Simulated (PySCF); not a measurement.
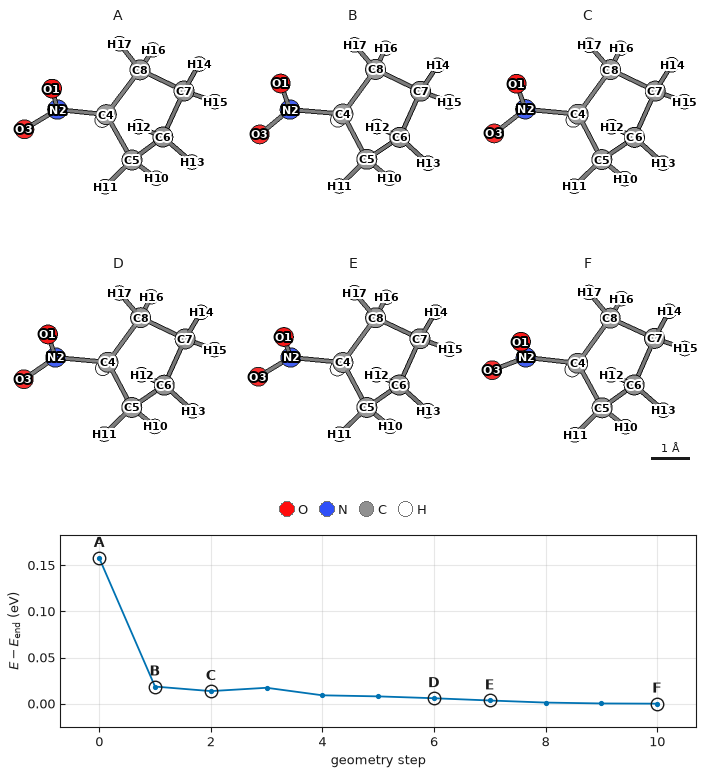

Frames of a relaxation of C5H9NO2, marked on the history of the run. Style: ball-and-stick. Shown at a tilt.

The start comes from GFN2-xTB. Its atoms were then displaced at random by about 0.01 Å.

Method: PBE0-D3(BJ)/def2-TZVP geometry optimisation, gas phase (PySCF 2.14.0, density-fitted response routines). 

### What happens along the run?

The largest move after the best rigid fit is that of an O atom, 0.26 Å. By element the largest moves are O 0.26 Å, H 0.08 Å, N 0.06 Å, C 0.05 Å. Some distances before and after: C–N 1.453 → 1.506 Å, N–O 1.182 → 1.211 Å, C–C 1.566 → 1.537 Å, C–H 1.073 → 1.091 Å. Among the angles between lasting bonds that change: N–C–H 108.8° → 103.7°, O–N–C 120.6° → 117.9°. The energy falls by 0.158 eV in 10 geometry steps. From step 0 to 1: an O atom moves most (0.26 Å), energy −0.139 eV. From step 1 to 2: an O atom moves most (0.04 Å), energy −0.005 eV. From step 2 to 6: an O atom moves most (0.10 Å), energy −0.008 eV. From step 6 to 7: an O atom moves most (0.09 Å), energy −0.002 eV. From step 7 to 10: an O atom moves most (0.18 Å), energy −0.003 eV.

```json
{"step": "0", "E − E(0), eV": "0.0000"}
{"step": "1", "E − E(0), eV": "-0.1393"}
{"step": "2", "E − E(0), eV": "-0.1442"}
{"step": "3", "E − E(0), eV": "-0.1406"}
{"step": "4", "E − E(0), eV": "-0.1487"}
{"step": "5", "E − E(0), eV": "-0.1499"}
{"step": "6", "E − E(0), eV": "-0.1519"}
{"step": "7", "E − E(0), eV": "-0.1543"}
{"step": "8", "E − E(0), eV": "-0.1566"}
{"step": "9", "E − E(0), eV": "-0.1576"}
{"step": "10", "E − E(0), eV": "-0.1578"}
```

Cost: the PBE0-D3(BJ)/def2-TZVP geometry optimisation behind this (17 atoms in its input) needed 22 min (wall time) on 2 threads of Intel Xeon at 2.5 GHz, with a peak memory of 2 GiB. The host was shared with other jobs, which can slow a run.
